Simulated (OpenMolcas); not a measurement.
**CuF (fluorocopper) at 6 levels**

Wanted: a comparison of 6 runs (HF/3-21G, HF/def2-SVP, PBE/6-31G*, B3LYP/6-31G*, S12h/aug-pcseg-2, ACPF/ANO-S-VDZ) of CuF (fluorocopper). 

The results are computed with OpenMolcas 26.06.

9 further runs of the same task are left out: 9 set aside as unsound or not needed.

**1. Starting point**

The species is CuF (2 atoms), meant as a singlet with charge 0. As SMILES, `[F][Cu]`. Geometry: a GFN2-xTB relaxation, a rough one for these elements and not checked as a minimum.

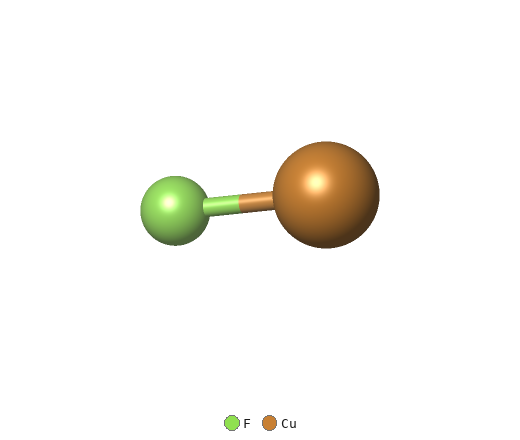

The structure, seen from a chosen angle (fluorine green, copper orange).

**2. Energy and forces at HF/3-21G (run 1)**

test.input

```
* CuF Hartree-Fock
&GATEWAY
BASLIB = $CurrDir
COORD
2
angstrom
F        0.730430      -0.261570       0.366750
Cu      -0.730430       0.261570      -0.366750
BASIS = 3-21G
GROUP = NoSym
&SEWARD
&SCF
THRESHOLDS = 1e-10 1e-07 1e-07 1e-05
PRORBITALS = 1 1
&ALASKA
```

The basis set 3-21G is read from a file made from the Basis Set Exchange's data (not shown).

Run with:

```console
$ export MOLCAS_MEM=1860
$ pymolcas test.input > test.log
```

The log of the run:

```text
--- Start Module: gateway ---
[...]
--- Stop Module: gateway /rc=_RC_ALL_IS_WELL_ ---
[...]
      Basis functions           36
[...]
--- Start Module: scf ---
[...]
       Convergence after  18 Iterations
[...]
::    Total SCF energy                              -1729.6250871280
[...]
      Total spin, S                                     0.0000000000
[...]
      Total electronic charge=   38.000000
      Total            charge=   -0.000000
[...]
      Dipole Moment (debye):
      Origin of the operator (angstrom)=   -0.3917    0.1403   -0.1967
                   X= -3.5797E+00               Y=  1.2819E+00               Z= -1.7974E+00           Total=  4.2058E+00
      Quadrupole Moment (debye*angstrom):
[...]
--- Stop Module: scf /rc=_RC_ALL_IS_WELL_ ---
--- Start Module: alaska ---
[...]
 *              Molecular gradients               *
 **************************************************
  Irreducible representation: a
 ------------------------------------------------------------------------------------------
                              X                       Y                       Z
 ------------------------------------------------------------------------------------------
  F1                5.53258006805279E-02   -1.98123977438129E-02    2.77791676130548E-02
  CU2              -5.53258006805208E-02    1.98123977438129E-02   -2.77791676130583E-02
 ------------------------------------------------------------------------------------------
--- Stop Module: alaska /rc=_RC_ALL_IS_WELL_ ---
[...]
```

Wall time 2.3 s (1 thread of Arm Neoverse V2, shared host); peak memory 0.37 GiB.

**3. Energy and forces at HF/def2-SVP (run 2)**

test.inp

```
&gateway
baslib = $CurrDir
coord
2
angstrom
F        0.730430      -0.261570       0.366750
Cu      -0.730430       0.261570      -0.366750
basis = def2-SVP
group = NoSym
&seward
&scf
thresholds = 1e-10 1e-07 1e-07 1e-05
prorbitals = 0
&alaska
```

The basis set def2-SVP is read from a file made from the Basis Set Exchange's data (not shown).

Run with:

```console
$ export MOLCAS_MEM=1860
$ pymolcas test.inp > test.log
```

The log of the run:

```text
--- Start Module: gateway ---
[...]
--- Stop Module: gateway /rc=_RC_ALL_IS_WELL_ ---
[...]
      Basis functions           45
[...]
--- Start Module: scf ---
[...]
       Convergence after  15 Iterations
[...]
::    Total SCF energy                              -1738.0487837858
[...]
      Total spin, S                                     0.0000000000
[...]
      Total electronic charge=   38.000000
      Total            charge=   -0.000000
[...]
      Dipole Moment (debye):
      Origin of the operator (angstrom)=   -0.3917    0.1403   -0.1967
                   X= -5.3053E+00               Y=  1.8999E+00               Z= -2.6638E+00           Total=  6.2331E+00
      Quadrupole Moment (debye*angstrom):
[...]
--- Stop Module: scf /rc=_RC_ALL_IS_WELL_ ---
--- Start Module: alaska ---
[...]
 *              Molecular gradients               *
 **************************************************
  Irreducible representation: a
 ------------------------------------------------------------------------------------------
                              X                       Y                       Z
 ------------------------------------------------------------------------------------------
  F1               -3.77199900144412E-02    1.35076842244217E-02   -1.89392636361863E-02
  CU2               3.77199900144554E-02   -1.35076842244217E-02    1.89392636361863E-02
 ------------------------------------------------------------------------------------------
--- Stop Module: alaska /rc=_RC_ALL_IS_WELL_ ---
[...]
```

Run time: 2.7 s. Hardware: 1 thread of Arm Neoverse V2, shared host; peak memory 0.38 GiB.

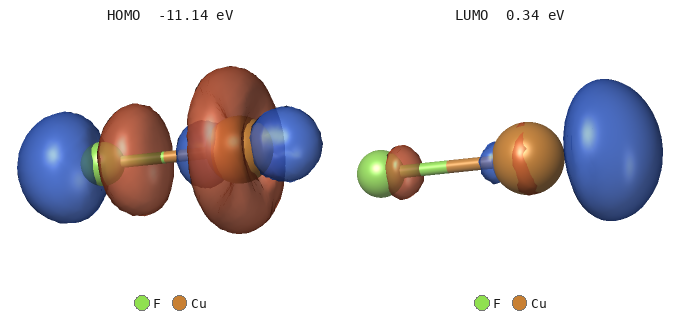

Frontier orbitals of this run, surfaces at ±0.2 Å^-3/2.

**4. Energy and forces at PBE/6-31G(d) (spherical functions) (run 3)**

test.input

```
* CuF Kohn-Sham DFT

&GATEWAY
  BASLIB=$CurrDir
  COORD
  2
  angstrom
  F        0.730430      -0.261570       0.366750
  Cu      -0.730430       0.261570      -0.366750
  BASIS=6-31Gs
  GROUP=NoSym

&SEWARD
  GRIDINPUT
  Grid=UltraFine
  End of Grid

&SCF
  KSDFT=PBE
  THRESHOLDS=1e-10 1e-07 1e-07 1e-05
  PRORBITALS=1 1

&ALASKA
```

The basis set 6-31G* is read from a file made from the Basis Set Exchange's data (not shown).

Run with:

```console
$ export MOLCAS_MEM=1860
$ pymolcas test.input > test.log
```

The log of the run:

```text
--- Start Module: gateway ---
[...]
--- Stop Module: gateway /rc=_RC_ALL_IS_WELL_ ---
[...]
      Basis functions           48
[...]
--- Start Module: scf ---
[...]
       Convergence after  19 Iterations
[...]
::    Total KS-DFT energy                           -1739.6701454327
[...]
      Total spin, S                                     0.0000000000
[...]
      Total electronic charge=   38.000000
      Total            charge=   -0.000000
[...]
      Dipole Moment (debye):
      Origin of the operator (angstrom)=   -0.3917    0.1403   -0.1967
                   X= -2.9093E+00               Y=  1.0418E+00               Z= -1.4608E+00           Total=  3.4180E+00
      Quadrupole Moment (debye*angstrom):
[...]
--- Stop Module: scf /rc=_RC_ALL_IS_WELL_ ---
[...]
--- Start Module: alaska ---
[...]
 *              Molecular gradients               *
 **************************************************
  Irreducible representation: a
 ------------------------------------------------------------------------------------------
                              X                       Y                       Z
 ------------------------------------------------------------------------------------------
  F1                2.49063364309308E-02   -8.91906195322356E-03    1.25055089270045E-02
  CU2              -2.49063364309379E-02    8.91906195322711E-03   -1.25055089270045E-02
 ------------------------------------------------------------------------------------------
--- Stop Module: alaska /rc=_RC_ALL_IS_WELL_ ---
[...]
```

Wall time 6.9 s (1 thread of Arm Neoverse V2, shared host); peak memory 0.38 GiB.

Runs 4 to 5 aren't shown in full; the table further down has their settings and results.

**5. A single-point energy at ACPF/ANO-S-VDZ (run 6)**

struct.xyz

```xyz
2

F      0.730430    -0.261570     0.366750
Cu    -0.730430     0.261570    -0.366750
```

calc.inp

```
&GATEWAY
Coord=struct.xyz
Basis=ANO-S-VDZ
Group=NoSym
&SEWARD
&SCF
PrOrbitals=1 1
&MOTRA
Frozen=6
&GUGA
Electrons=26
Spin=1
Inactive=13
Active=0
CIAll=1
&CPF
ACPF
```

Run with:

```console
$ export MOLCAS_MEM=1860
$ pymolcas calc.inp > calc.log
```

The log of the run:

```text
--- Start Module: gateway ---
[...]
--- Stop Module: gateway /rc=_RC_ALL_IS_WELL_ ---
[...]
      Basis functions           36
[...]
       Convergence after  12 Iterations
[...]
::    Total SCF energy                              -1738.4309595103
[...]
      Total spin, S                                     0.0000000000
[...]
      *** WARNING: Default frozen orbitals is overwritten by user input.
      *** Default values:   7
[...]
--- Start Module: guga ---
[...]
--- Stop Module: guga /rc=_RC_ALL_IS_WELL_ ---
--- Start Module: cpf ---
[...]
      Active orbitals                            0       0
[...]
      Spin quantum number                      0.0
[...]
     FINAL ACPF ENERGY       -1738.92606929
     FINAL CORRELATION ENERGY   -0.49510978  REFERENCE ENERGY   -1738.43095951
[...]
      Title:  ACPF natural orbitals
[...]
      Total electronic charge=   38.000000
      Total            charge=   -0.000000
[...]
      Dipole Moment (debye):
      Origin of the operator (angstrom)=   -0.3917    0.1403   -0.1967
                   X= -3.2163E+00               Y=  1.1518E+00               Z= -1.6149E+00           Total=  3.7788E+00
      Quadrupole Moment (debye*angstrom):
[...]
--- Stop Module: cpf /rc=_RC_ALL_IS_WELL_ ---
[...]
```

It took 2.9 s on 1 thread of Arm Neoverse V2, shared host; peak memory 0.37 GiB.

**6. Overview of the runs**

| run | level | integration grid | Cartesian functions | energy (Eh) | dipole moment (D) of the reference | HOMO energy (eV) | LUMO energy (eV) | wall time |
| --- | --- | --- | --- | --- | --- | --- | --- | --- |
| 1 | HF/3-21G | – | no | -1729.625087 | 4.21 | -9.08 | 0.79 | 2.3 s |
| 2 | HF/def2-SVP | – | no | -1738.048784 | 6.23 | -11.14 | 0.34 | 2.7 s |
| 3 | PBE/6-31G* (spherical functions) | UltraFine | no | -1739.670145 | 3.42 | -4.36 | -3.60 | 6.9 s |
| 4 | B3LYP/6-31G* (Cartesian functions) | UltraFine | yes | -1740.064626 | 3.98 | -6.12 | -2.98 | 8.1 s |
| 5 | S12h/aug-pcseg-2 (RICD fitting, PCM methanol) | – | no | -1740.409462 | 6.36 | -6.31 | -1.39 | 16 s |
| 6 | ACPF/ANO-S-VDZ | – | no | -1738.926069 | 6.77 | -12.02 | 0.09 | 2.9 s |

**7. What came out**

| quantity | value |
| --- | --- |
| run 6: total energy | -1738.92607 Eh |
| run 6: dipole moment (mean-field density) | 6.77 D |
| run 6: HOMO energy (Hartree–Fock orbitals) | -12.02 eV |
| run 6: LUMO energy (Hartree–Fock orbitals) | 0.09 eV |
| run 6: HOMO–LUMO gap (Hartree–Fock orbitals) | 12.11 eV |
| run 6: correlation energy (6 core orbitals frozen) | -495.1 mEh |

What this shows: Over runs 1, 2, 3, 4, 5 the dipole moment (its size) runs from 3.42 D (PBE/6-31G*) to 6.36 D (S12h/aug-pcseg-2). The two ends differ in method and basis and solvent. Over runs 1, 2, 3, 4, 5 the HOMO–LUMO gap runs from 0.75 eV (PBE/6-31G*) to 11.48 eV (HF/def2-SVP). The two ends differ in method and basis. Totals of different functionals can't be ranked against each other. All runs together took 39 s, the longest 16 s.
